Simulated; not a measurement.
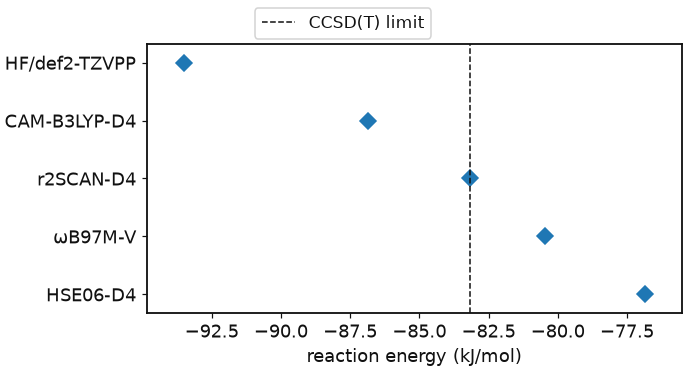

Electronic reaction energy of CH₄AlBrO ([CH3][Al]([OH])[Br]) + NH₃ (N) → AlNH₃OBr ([NH2][Al]([OH])[Br]) + CH₄ (C) (SMILES in brackets) at several levels (functionals in def2-TZVPP unless a basis is named), isolated molecules at PBE0-D4 triple-zeta geometries, minima by their frequencies, no zero-point or thermal terms. The line is frozen-core CCSD(T) at the basis limit (MP2 extrapolated from triple and quadruple zeta, plus CCSD(T) less MP2 in a smaller set).

Question: What range do the values span, the line included?

Answer: From −93.5 kJ/mol (HF/def2-TZVPP) to −76.9 kJ/mol (HSE06-D4).

Question: What do zero-point energy and temperature add?

Answer: Zero-point change 0.1 kJ/mol; at 298.15 K and 1 bar the CCSD(T) limit plus thermal terms gives an enthalpy of reaction of −83.7 and a free energy of −77.9 kJ/mol (harmonic PBE0-D4 modes, ideal gas).

Known limits of this run: no scalar relativity up to krypton; outer-core shells are correlated without core-valence functions, which makes the correlated values less sure.
